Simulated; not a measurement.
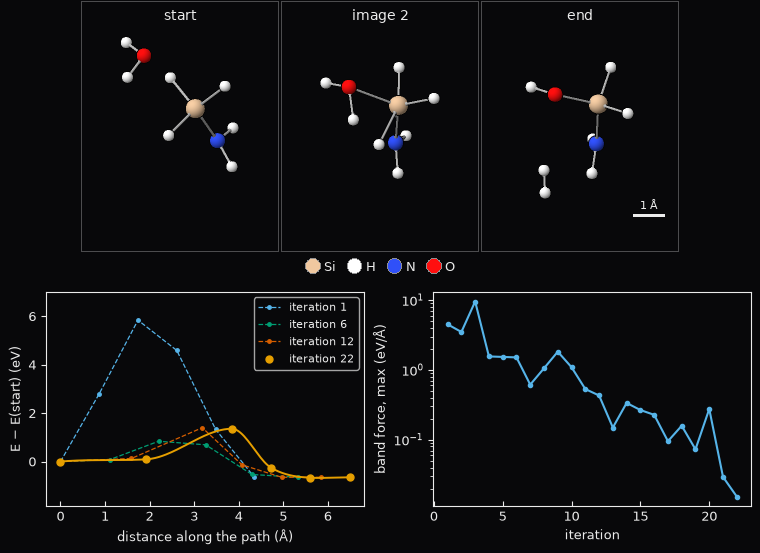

A search for the minimum-energy path of SiNH7O, made up of SiNH₅ and H2O by the nudged elastic band. Images are numbered from 0 (start) to 5 (end). The plot follows the band through its iterations. Style: ball-and-stick. Shown from a free direction.

All numbers below come from an electronic-structure code, RKS CAM-B3LYP-D4/cc-pVDZ.

Input file:
```yaml
crystal:
  periodic: [false, false, false]
  atoms:
    - {symbol: Si, position_ang: [-0.230697, -0.185112, 0.395502]}
    - {symbol: H, position_ang: [1.115079, -0.725614, 0.072057]}
    - {symbol: H, position_ang: [-1.226075, -0.792933, -0.529879]}
    - {symbol: H, position_ang: [-0.274706, 1.292128, 0.244130]}
    - {symbol: N, position_ang: [-0.491297, -0.507773, 2.072999]}
    - {symbol: H, position_ang: [1.473300, 0.266361, -2.450870]}
    - {symbol: O, position_ang: [0.579761, 0.617667, -2.455626]}
    - {symbol: H, position_ang: [-1.278709, -0.082832, 2.536911]}
    - {symbol: H, position_ang: [-0.346665, -1.442703, 2.420548]}
    - {symbol: H, position_ang: [0.680108, 1.560714, -2.305773]}
basis:
  gaussian: {orbitals: cc-pVDZ}
hamiltonian: {xc: {name: CAM-B3LYP}, dispersion: d4}
neb:
  images: 4
  climbing: true
  max_iterations: 25
  initial_path: idpp
  f_tol: 0.02
  final_atoms:
    - {symbol: Si, position_ang: [-0.901289, 0.429855, -0.149359]}
    - {symbol: H, position_ang: [1.992045, -2.102599, -0.893743]}
    - {symbol: H, position_ang: [-1.572682, -0.724362, -0.785416]}
    - {symbol: H, position_ang: [-1.818579, 1.579690, 0.069730]}
    - {symbol: N, position_ang: [-0.345353, 0.014619, 1.407496]}
    - {symbol: H, position_ang: [1.700385, -1.449200, -1.110872]}
    - {symbol: O, position_ang: [0.260803, 0.818741, -1.256208]}
    - {symbol: H, position_ang: [-0.355736, 0.665222, 2.173085]}
    - {symbol: H, position_ang: [0.214873, -0.798230, 1.599424]}
    - {symbol: H, position_ang: [0.825633, 1.566165, -1.054134]}
```

Launched with:
```bash
dft run in.yaml --threads 2 --pin off --events-out ev --progress --plain --max-ram 4352MiB
```

Q: Did the band converge, and can the barrier be trusted?

A: The run is converged, with reservations. The band converged in 22 iterations. The largest component of the band force went from 4.5 to 0.015 eV/Å. The climbing image converged on the top of the path. The largest force component is 0.50 eV/Å at the start and 0.87 eV/Å at the end; unless such forces sit on atoms held in place, that end is no minimum, and the barrier measured from it can be far off. The first iteration put the highest image at 5.84 eV. The highest point, image 2, lies 1.36 eV above the start and 2.00 eV above the end; the end is at −0.65 eV relative to the start. Image 4 lies below both ends, at −0.67 eV, so an end isn't at the bottom of its valley.

Limits of the set-up: the start holds two separate molecules, 2.7 Å apart at their closest, whose relative position is a soft coordinate.

Cost: 3 min on 2 threads of Arm Neoverse V2 (shared host).
